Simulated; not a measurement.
# CH2OS: a reaction over two bond lengths

How does the energy of CH2OS change over two coordinates at once? A grid of runs gives the map.

Computed with an electronic-structure code. Level: RKS B3LYP-D4/def2-SVP.

## (1) Reference: CH2OS by itself

Contents of input.yaml:

```yaml
crystal:
  periodic: [false, false, false]
  atoms:
    - { symbol: H, position_ang: [0.597819, -0.901724, 0.615136] }
    - { symbol: O, position_ang: [0.268518, -0.895175, -0.61603] }
    - { symbol: C, position_ang: [-0.200243, 0.260128, -0.280885] }
    - { symbol: H, position_ang: [-0.704838, 0.884923, -1.045896] }
    - { symbol: S, position_ang: [0.038743, 0.651848, 1.327675] }
basis:
  gaussian: { orbitals: def2-SVP }
hamiltonian:
  xc: { name: B3LYP }
  dispersion: d4
output:
  forces: true
relax:
  f_tol: 0.02
  max_steps: 120
  constraints: [{ distance: [0, 4] }, { distance: [0, 1] }]
  escape_saddle: false
```

The run is started by

```sh
> dft run input.yaml --threads 1 --pin off --max-ram 2560MiB --backend cpu --events-out ev --progress --plain --runs-dir out
```

Log, shortened:

```text
Warning: RAYON_NUM_THREADS=1 ignored (pool sized by the plan → 1); use --threads N
[...]
Functional definition: B3LYP
[...]
591 factors; integrals over basis functions are off by at most 3.1e-4 eV
[...]
mean field -13945.08640855 eV, -512.4724731952 hartree, gradient 1.5e-5 eV, S^2 0.000000; 0 other end points of the search recorded, 0 dependent functions left out
[...]
reference -13945.08656645 eV, -512.4724789980 hartree; 16, 16 occupied and 40, 40 virtual orbitals, 591 factors
relax step   1: F+E_penalty+E_count = -13945.20724986 eV  Δ(F+E_penalty+E_count) = +0.000e0 eV  max|allowed force component| = 6.283e-1 eV/Å  Δτ_max = 0.0000 Å  (26 SCF iters, accepted)
[...]
relax step   4: F+E_penalty+E_count = -13945.21446018 eV  Δ(F+E_penalty+E_count) = -6.566e-4 eV  max|allowed force component| = 2.458e-2 eV/Å  Δτ_max = 0.0038 Å  (26 SCF iters, accepted)
[...]
relax step   5: F+E_penalty+E_count = -13945.21446832 eV  Δ(F+E_penalty+E_count) = -8.140e-6 eV  max|allowed force component| = 7.837e-4 eV/Å  Δτ_max = 0.0005 Å  (19 SCF iters, accepted)
  distance H 0 - S 4 held at 1.798295 Å   reaction = -4.9491e-1 eV/Å
  distance H 0 - O 1 held at 1.274461 Å   reaction = +1.3730e0 eV/Å
591 factors; integrals over basis functions are off by at most 3.1e-4 eV
mean field -13945.09350081 eV, -512.4727338310 hartree, gradient 2.3e-5 eV, S^2 0.000000; 1 other end points of the search recorded, 0 dependent functions left out
[...]
reference -13945.09365901 eV, -512.4727396446 hartree; 16, 16 occupied and 40, 40 virtual orbitals, 591 factors
Total energy: -13945.21462652 eV, -512.4771851185 hartree
Atom 0 at     0.601538    -0.907129     0.617345 Å, force    -0.208957    -0.402754    -1.517492 eV/Å
Atom 1 at     0.263728    -0.883631    -0.611306 Å, force     0.364006    -0.025574     1.323558 eV/Å
Atom 2 at    -0.201712     0.262484    -0.282701 Å, force    -0.000573     0.000784    -0.000675 eV/Å
Atom 3 at    -0.701809     0.879511    -1.044790 Å, force     0.000403    -0.000604     0.000345 eV/Å
Atom 4 at     0.038254     0.648765     1.321452 Å, force    -0.154880     0.428148     0.194262 eV/Å
Dipole moment:    -0.078940     0.087910    -0.137509 e Å
```

Run time: 6.6 s. Hardware: 1 thread of Arm Neoverse V2, shared host; peak memory 0.12 GiB.

Energy and force along the way: (the energy doesn't fall at every step)

| step | energy from step 1 (eV) | largest force component (eV/Å) |
| --- | --- | --- |
| 1 | 0.0000 | 0.6283 |
| 2 | -0.0066 | 0.2102 |
| 3 | 0.0014 | 0.4239 |
| 4 | -0.0072 | 0.0246 |
| 5 | -0.0072 | 0.0008 |

Bonds that changed most:

| bond | before (Å) | after (Å) | change (Å) |
| --- | --- | --- | --- |
| O2–C3 | 1.291 | 1.280 | -0.011 |
| C3–H4 | 1.109 | 1.101 | -0.008 |
| C3–S5 | 1.673 | 1.667 | -0.005 |

## (2) Setting up the map

- distance H1–S5 (bond that forms): 13 values from 1.224 to 2.724 Å
- distance H1–O2 (bond that breaks): 13 values from 0.873 to 2.373 Å

Relaxed at each point: all other coordinates. Energies count from a guessed transition structure relaxed with its forming and breaking bonds held. Points are written as (first, second).

Of the runs on the grid, 3 are shown in the steps below; the others differ only in the two coordinates.

## (3) Point (1.384 Å, 2.373 Å)

Contents of input.yaml:

```yaml
crystal:
  periodic: [false, false, false]
  atoms:
    - { symbol: H, position_ang: [0.70676, -0.767706, 1.266533] }
    - { symbol: O, position_ang: [0.133307, -0.84663, -1.034782] }
    - { symbol: C, position_ang: [-0.202589, 0.159254, -0.47335] }
    - { symbol: H, position_ang: [-0.738968, 0.978302, -1.005887] }
    - { symbol: S, position_ang: [0.101489, 0.476777, 1.247489] }
basis:
  gaussian: { orbitals: def2-SVP }
hamiltonian:
  xc: { name: B3LYP }
  dispersion: d4
output:
  forces: true
relax:
  f_tol: 0.02
  max_steps: 50
  escape_saddle: false
  constraints: [{ distance: [0, 4] }, { distance: [0, 1] }]
scf:
  lower_state_search: "off"
```

The run is started by

```sh
> dft run input.yaml --threads 1 --pin off --max-ram 2560MiB --backend cpu --events-out ev --progress --plain --runs-dir out
```

Log, shortened:

```text
Warning: RAYON_NUM_THREADS=1 ignored (pool sized by the plan → 1); use --threads N
[...]
[... 1 set-up line as earlier in the session ...]
[...]
589 factors; integrals over basis functions are off by at most 3.7e-4 eV
[...]
mean field -13946.31453813 eV, -512.5176061249 hartree, gradient 7.7e-6 eV, S^2 0.000000; 0 other end points of the search recorded, 0 dependent functions left out
[...]
reference -13946.31469102 eV, -512.5176117433 hartree; 16, 16 occupied and 40, 40 virtual orbitals, 589 factors
relax step   1: F+E_penalty+E_count = -13946.43529349 eV  Δ(F+E_penalty+E_count) = +0.000e0 eV  max|allowed force component| = 4.882e-1 eV/Å  Δτ_max = 0.0000 Å  (14 SCF iters, accepted)
[...]
relax step   5: F+E_penalty+E_count = -13946.43147805 eV  Δ(F+E_penalty+E_count) = +1.281e-2 eV  max|allowed force component| = 4.360e-1 eV/Å  Δτ_max = 0.0363 Å  (19 SCF iters, rejected (line search))
[...]
relax step   6: F+E_penalty+E_count = -13946.44459185 eV  Δ(F+E_penalty+E_count) = -3.021e-4 eV  max|allowed force component| = 1.807e-2 eV/Å  Δτ_max = 0.0046 Å  (19 SCF iters, accepted)
  distance H 0 - S 4 held at 1.383999 Å   reaction = +7.4359e-1 eV/Å
  distance H 0 - O 1 held at 2.373000 Å   reaction = -4.2600e-1 eV/Å
Total energy: -13946.44474525 eV, -512.5223911481 hartree
Atom 0 at     0.710593    -0.770133     1.276285 Å, force    -0.225876     0.681936     0.388871 eV/Å
Atom 1 at     0.139580    -0.854571    -1.025441 Å, force    -0.096412    -0.029369    -0.417541 eV/Å
Atom 2 at    -0.206788     0.159566    -0.488702 Å, force    -0.005780     0.018073     0.013276 eV/Å
Atom 3 at    -0.744379     0.993381    -0.998947 Å, force     0.001875    -0.002551     0.002230 eV/Å
Atom 4 at     0.100994     0.471754     1.236808 Å, force     0.326193    -0.668089     0.013163 eV/Å
Dipole moment:    -0.063075     0.221992     0.165318 e Å
Checks for a lower state left out: stability, starts, cluster_reference, orbital_swaps, neighbouring_geometries, increment
```

It took 5.8 s on 1 thread of Arm Neoverse V2, shared host; peak memory 0.12 GiB.

On the map this point reads −119 kJ/mol.

## (4) Point (1.224 Å, 1.504 Å)

Contents of input.yaml:

```yaml
crystal:
  periodic: [false, false, false]
  atoms:
    - { symbol: H, position_ang: [0.517968, -0.638213, 0.791695] }
    - { symbol: O, position_ang: [0.252109, -0.890013, -0.667049] }
    - { symbol: C, position_ang: [-0.201403, 0.205737, -0.383365] }
    - { symbol: H, position_ang: [-0.721619, 0.915459, -1.054903] }
    - { symbol: S, position_ang: [0.152943, 0.407025, 1.313625] }
basis:
  gaussian: { orbitals: def2-SVP }
hamiltonian:
  xc: { name: B3LYP }
  dispersion: d4
output:
  forces: true
relax:
  f_tol: 0.02
  max_steps: 50
  escape_saddle: false
  constraints: [{ distance: [0, 4] }, { distance: [0, 1] }]
scf:
  lower_state_search: "off"
```

The run is started by

```sh
> dft run input.yaml --threads 1 --pin off --max-ram 2560MiB --backend cpu --events-out ev --progress --plain --runs-dir out
```

Log, shortened:

```text
Warning: RAYON_NUM_THREADS=1 ignored (pool sized by the plan → 1); use --threads N
[...]
[... 1 set-up line as earlier in the session ...]
[...]
587 factors; integrals over basis functions are off by at most 2.6e-4 eV
[...]
mean field -13944.46770957 eV, -512.4497364271 hartree, gradient 5.6e-6 eV, S^2 0.000000; 0 other end points of the search recorded, 0 dependent functions left out
[...]
reference -13944.46786049 eV, -512.4497419733 hartree; 16, 16 occupied and 40, 40 virtual orbitals, 587 factors
relax step   1: F+E_penalty+E_count = -13944.58992703 eV  Δ(F+E_penalty+E_count) = +0.000e0 eV  max|allowed force component| = 2.824e-1 eV/Å  Δτ_max = 0.0000 Å  (14 SCF iters, accepted)
[...]
relax step   4: F+E_penalty+E_count = -13944.59101348 eV  Δ(F+E_penalty+E_count) = -1.550e-4 eV  max|allowed force component| = 4.482e-2 eV/Å  Δτ_max = 0.0029 Å  (14 SCF iters, accepted)
[...]
relax step   5: F+E_penalty+E_count = -13944.59107836 eV  Δ(F+E_penalty+E_count) = -6.487e-5 eV  max|allowed force component| = 3.422e-3 eV/Å  Δτ_max = 0.0019 Å  (13 SCF iters, accepted)
  distance H 0 - S 4 held at 1.224000 Å   reaction = -6.9890e0 eV/Å
  distance H 0 - O 1 held at 1.504001 Å   reaction = -4.0527e0 eV/Å
Total energy: -13944.59122920 eV, -512.4542756896 hartree
Atom 0 at     0.515774    -0.634909     0.788928 Å, force     2.783359    -5.269935     0.911587 eV/Å
Atom 1 at     0.250754    -0.888985    -0.669574 Å, force    -0.715558    -0.681209    -3.929473 eV/Å
Atom 2 at    -0.199657     0.202997    -0.383046 Å, force     0.001573    -0.003369     0.000190 eV/Å
Atom 3 at    -0.720346     0.913072    -1.054033 Å, force    -0.000751     0.000774    -0.001552 eV/Å
Atom 4 at     0.153474     0.407821     1.317728 Å, force    -2.068623     5.953739     3.019249 eV/Å
Dipole moment:    -0.140058     0.271755    -0.033947 e Å
Checks for a lower state left out: stability, starts, cluster_reference, orbital_swaps, neighbouring_geometries, increment
```

It took 5 s on 1 thread of Arm Neoverse V2, shared host; peak memory 0.12 GiB.

The steps of the relaxation:

| step | energy from step 1 (eV) | largest force component (eV/Å) |
| --- | --- | --- |
| 1 | 0.0000 | 0.2824 |
| 2 | -0.0009 | 0.1209 |
| 3 | -0.0006 | 0.1012 |
| 4 | -0.0011 | 0.0448 |
| 5 | -0.0012 | 0.0034 |

Bonds that changed most:

| bond | before (Å) | after (Å) | change (Å) |
| --- | --- | --- | --- |
| O2–C3 | 1.219 | 1.215 | -0.004 |
| C3–S5 | 1.745 | 1.749 | +0.004 |
| C3–H4 | 1.107 | 1.107 | +0.000 |
| H1–S5 | 1.224 | 1.224 | +0.000 |

On the map this point reads 60 kJ/mol.

## (5) Grid point (1.855 Å, 1.777 Å)

Contents of input.yaml:

```yaml
crystal:
  periodic: [false, false, false]
  atoms:
    - { symbol: H, position_ang: [0.715393, -0.997462, 0.882755] }
    - { symbol: O, position_ang: [0.19097, -0.841631, -0.807933] }
    - { symbol: C, position_ang: [-0.204322, 0.235548, -0.341544] }
    - { symbol: H, position_ang: [-0.722583, 0.93153, -1.029628] }
    - { symbol: S, position_ang: [0.020543, 0.672014, 1.29635] }
basis:
  gaussian: { orbitals: def2-SVP }
hamiltonian:
  xc: { name: B3LYP }
  dispersion: d4
output:
  forces: true
relax:
  f_tol: 0.02
  max_steps: 50
  escape_saddle: false
  constraints: [{ distance: [0, 4] }, { distance: [0, 1] }]
scf:
  lower_state_search: "off"
```

The run is started by

```sh
> dft run input.yaml --threads 1 --pin off --max-ram 2560MiB --backend cpu --events-out ev --progress --plain --runs-dir out
```

Log, shortened:

```text
Warning: RAYON_NUM_THREADS=1 ignored (pool sized by the plan → 1); use --threads N
[...]
[... 1 set-up line as earlier in the session ...]
[...]
592 factors; integrals over basis functions are off by at most 5.3e-4 eV
[...]
mean field -13944.62577509 eV, -512.4555452278 hartree, gradient 7.7e-6 eV, S^2 0.000000; 0 other end points of the search recorded, 0 dependent functions left out
[...]
reference -13944.62592921 eV, -512.4555508917 hartree; 16, 16 occupied and 40, 40 virtual orbitals, 592 factors
relax step   1: F+E_penalty+E_count = -13944.75691968 eV  Δ(F+E_penalty+E_count) = +0.000e0 eV  max|allowed force component| = 1.037e0 eV/Å  Δτ_max = 0.0000 Å  (14 SCF iters, accepted)
[...]
relax step   5: F+E_penalty+E_count = -13944.77931290 eV  Δ(F+E_penalty+E_count) = +1.752e-3 eV  max|allowed force component| = 1.511e-1 eV/Å  Δτ_max = 0.0162 Å  (21 SCF iters, rejected (line search))
[...]
relax step   6: F+E_penalty+E_count = -13944.78220934 eV  Δ(F+E_penalty+E_count) = -1.145e-3 eV  max|allowed force component| = 4.703e-3 eV/Å  Δτ_max = 0.0072 Å  (22 SCF iters, accepted)
  distance H 0 - S 4 held at 1.855001 Å   reaction = +2.7452e0 eV/Å
  distance H 0 - O 1 held at 1.777000 Å   reaction = +3.1137e-3 eV/Å
Total energy: -13944.78236323 eV, -512.4612997359 hartree
Atom 0 at     0.724747    -1.008252     0.898703 Å, force    -1.040093     2.474533     0.572917 eV/Å
Atom 1 at     0.196940    -0.844311    -0.790164 Å, force    -0.001165     0.004416     0.004717 eV/Å
Atom 2 at    -0.210011     0.232809    -0.367969 Å, force     0.000325    -0.001573    -0.003194 eV/Å
Atom 3 at    -0.733903     0.955790    -1.028100 Å, force     0.000451    -0.001941    -0.001593 eV/Å
Atom 4 at     0.022228     0.663964     1.287531 Å, force     1.040482    -2.475435    -0.572848 eV/Å
Dipole moment:    -0.084007     0.193429     0.034751 e Å
Checks for a lower state left out: stability, starts, cluster_reference, orbital_swaps, neighbouring_geometries, increment
```

Wall time 5.9 s (1 thread of Arm Neoverse V2, shared host); peak memory 0.12 GiB.

Energy and force along the way: (the energy doesn't fall at every step)

| step | energy from step 1 (eV) | largest force component (eV/Å) |
| --- | --- | --- |
| 1 | 0.0000 | 1.0368 |
| 2 | -0.0190 | 0.5815 |
| 3 | -0.0234 | 0.2368 |
| 4 | -0.0241 | 0.2131 |
| 5 | -0.0224 | 0.1511 |
| 6 | -0.0253 | 0.0047 |

Bond lengths before and after, largest changes first:

| bond | before (Å) | after (Å) | change (Å) |
| --- | --- | --- | --- |
| C3–S5 | 1.710 | 1.726 | +0.017 |
| O2–C3 | 1.239 | 1.226 | -0.012 |
| C3–H4 | 1.107 | 1.110 | +0.003 |

That is 42 kJ/mol from the zero.

## (6) All points together

169 points were computed. Energies in kJ/mol, from a guessed transition structure relaxed with its forming and breaking bonds held:

```csv
"distance H1–O2 (bond that breaks) (Å) ↓, distance H1–S5 (bond that forms) (Å) →",1.224,1.291,1.384,1.489,1.604,1.726,1.855,1.989,2.128,2.271,2.418,2.569,2.724
2.373,−94,−115,−119,−101,−68,−24,24,73,121,164,202,234,262
2.218,−85,−106,−110,−93,−60,−18,29,77,122,162,197,227,252
2.067,−70,−92,−98,−82,−50,−10,35,80,121,158,189,216,237
1.920,−50,−73,−80,−67,−38,−1,40,80,117,148,175,198,216
1.777,−22,−47,−58,−49,−25,7,42,76,106,132,154,172,187
1.638,14,−15,−32,−29,−12,12,39,65,88,108,124,137,149
1.504,60,25,0,−7,0,14,30,46,61,73,83,92,99
1.375,118,73,36,16,9,10,14,19,24,29,33,37,42
1.253,188,131,77,40,17,3,−6,−13,−17,−20,−21,−20,−17
1.138,273,199,126,69,28,−3,−26,−43,−56,−65,−70,−72,−70
1.033,374,283,187,110,49,3,−33,−59,−79,−94,−102,−106,−104
0.940,495,385,268,170,93,33,−14,−48,−74,−92,−104,−109,−108
0.873,612,489,355,243,152,82,29,−11,−41,−62,−75,−81,−79
```

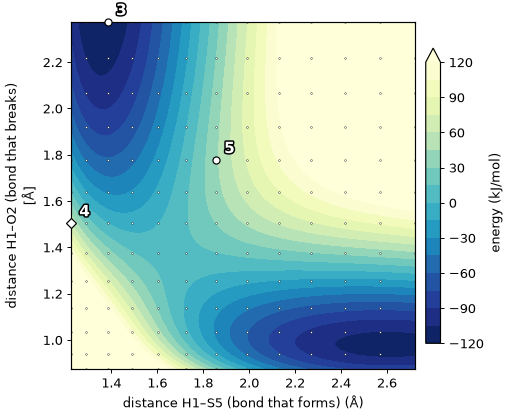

The map; numbers mark the steps of this session that print a point's run. The picture shows filled contours, dots at the grid points, one colour for all values above the top of the scale. Between grid points the surface is interpolated.

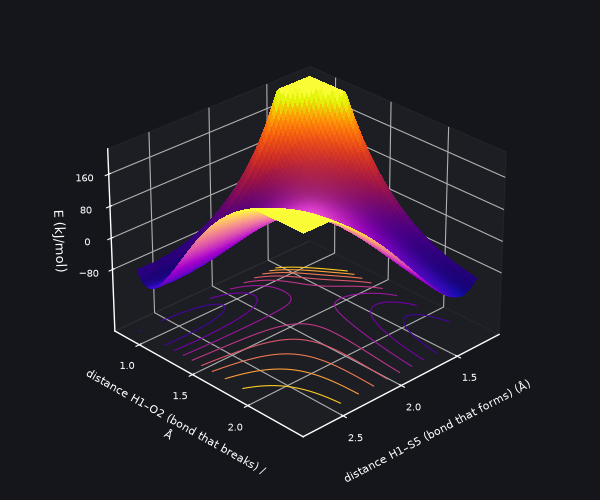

The same map in relief. In the figure: a relief with its contours projected below, the highest walls cut off. Between grid points the surface is interpolated.

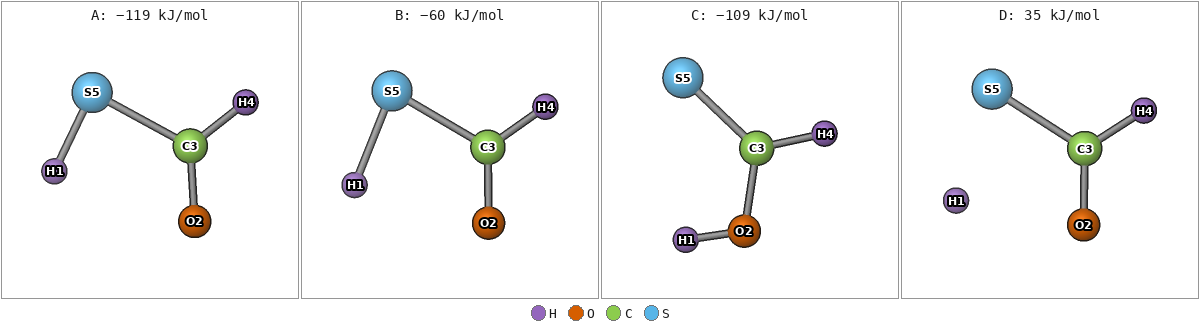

Structures on the grid, at one scale: A at (1.384 Å, 2.373 Å); B at (1.604 Å, 2.218 Å); C at (2.569 Å, 0.940 Å); D at (1.855 Å, 2.067 Å).

On the same grid, dipole moment (D):

| distance H1–O2 (bond that breaks) (Å) ↓, distance H1–S5 (bond that forms) (Å) → | 1.224 | 1.291 | 1.384 | 1.489 | 1.604 | 1.726 | 1.855 | 1.989 | 2.128 | 2.271 | 2.418 | 2.569 | 2.724 |
| --- | --- | --- | --- | --- | --- | --- | --- | --- | --- | --- | --- | --- | --- |
| 2.373 | 1.37 | 1.37 | 1.36 | 1.36 | 1.35 | 1.34 | 1.33 | 1.30 | 1.27 | 1.22 | 1.15 | 1.08 | 1.00 |
| 2.218 | 1.38 | 1.37 | 1.36 | 1.35 | 1.33 | 1.31 | 1.28 | 1.24 | 1.18 | 1.11 | 1.01 | 0.92 | 0.82 |
| 2.067 | 1.39 | 1.38 | 1.36 | 1.34 | 1.31 | 1.28 | 1.22 | 1.15 | 1.06 | 0.96 | 0.84 | 0.72 | 0.60 |
| 1.920 | 1.42 | 1.40 | 1.37 | 1.33 | 1.28 | 1.22 | 1.14 | 1.03 | 0.91 | 0.77 | 0.62 | 0.49 | 0.40 |
| 1.777 | 1.44 | 1.41 | 1.37 | 1.31 | 1.24 | 1.15 | 1.03 | 0.88 | 0.72 | 0.56 | 0.43 | 0.36 | 0.43 |
| 1.638 | 1.46 | 1.42 | 1.36 | 1.28 | 1.18 | 1.05 | 0.90 | 0.73 | 0.56 | 0.43 | 0.41 | 0.54 | 0.73 |
| 1.504 | 1.48 | 1.42 | 1.34 | 1.24 | 1.11 | 0.96 | 0.79 | 0.62 | 0.51 | 0.50 | 0.63 | 0.84 | 1.08 |
| 1.375 | 1.49 | 1.43 | 1.33 | 1.22 | 1.08 | 0.92 | 0.77 | 0.64 | 0.61 | 0.70 | 0.88 | 1.11 | 1.35 |
| 1.253 | 1.53 | 1.46 | 1.36 | 1.24 | 1.11 | 0.96 | 0.84 | 0.76 | 0.77 | 0.89 | 1.07 | 1.28 | 1.51 |
| 1.138 | 1.62 | 1.55 | 1.45 | 1.33 | 1.20 | 1.07 | 0.96 | 0.90 | 0.91 | 1.01 | 1.17 | 1.37 | 1.59 |
| 1.033 | 1.76 | 1.69 | 1.58 | 1.46 | 1.32 | 1.19 | 1.08 | 1.02 | 1.02 | 1.08 | 1.22 | 1.40 | 1.61 |
| 0.940 | 1.93 | 1.84 | 1.73 | 1.59 | 1.45 | 1.32 | 1.19 | 1.11 | 1.08 | 1.13 | 1.24 | 1.40 | 1.60 |
| 0.873 | 2.07 | 1.97 | 1.84 | 1.70 | 1.55 | 1.41 | 1.27 | 1.18 | 1.13 | 1.15 | 1.24 | 1.39 | 1.57 |

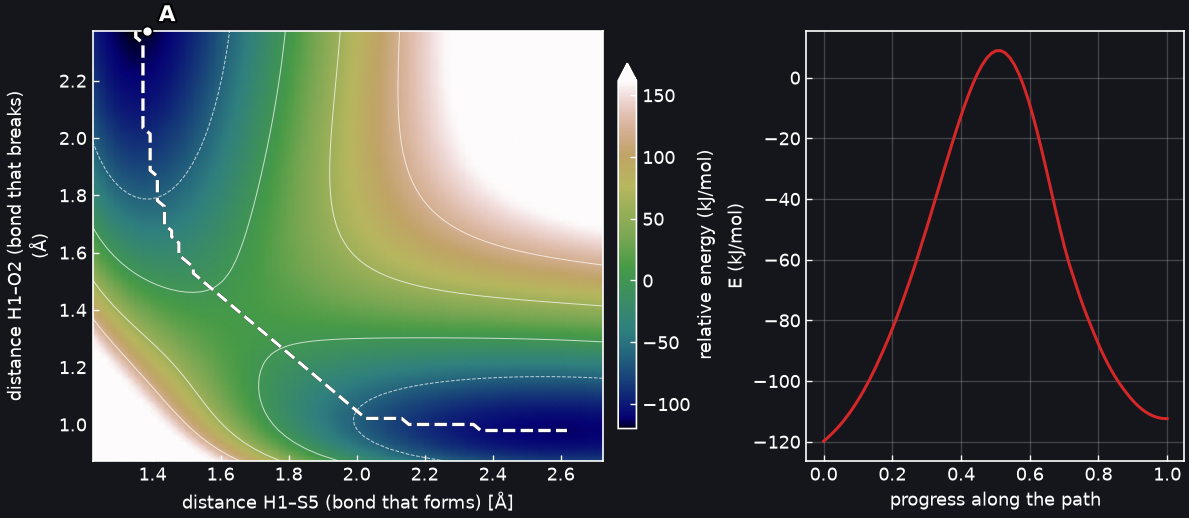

The easiest path on the interpolated surface, from its minimum near A. The picture shows a smooth colour map, a line along the lowest path, one colour for all values above the top of the scale, the energy along the path at the right. Between grid points the surface is interpolated.

## (7) What came out

```
               quantity                                                                               value
           lowest point                                                     (1.384 Å, 2.373 Å), −119 kJ/mol
 highest computed point                                     (1.224 Å, 0.873 Å), 731 kJ/mol above the lowest
      dipole moment (D)  0.36 at (2.569 Å, 1.777 Å) to 2.07 at (1.224 Å, 0.873 Å); 1.36 at the lowest point
time for the whole task                                                     14 min on 1 thread, shared host
```

The lowest computed point is at (1.384 Å, 2.373 Å), −119 kJ/mol from a guessed transition structure relaxed with its forming and breaking bonds held. It lies at the edge of the scanned range, so the true minimum may lie outside. The highest computed point, (1.224 Å, 0.873 Å), lies 731 kJ/mol above the lowest. Two valleys reach the map's edge, at (1.384 Å, 2.373 Å) and at (2.724 Å, 0.940 Å). On the interpolated surface the pass between them lies about 130 kJ/mol above the first of these points and 120 kJ/mol above the second. The reference is spin-restricted, so regions with a bond pulled apart lie too high.
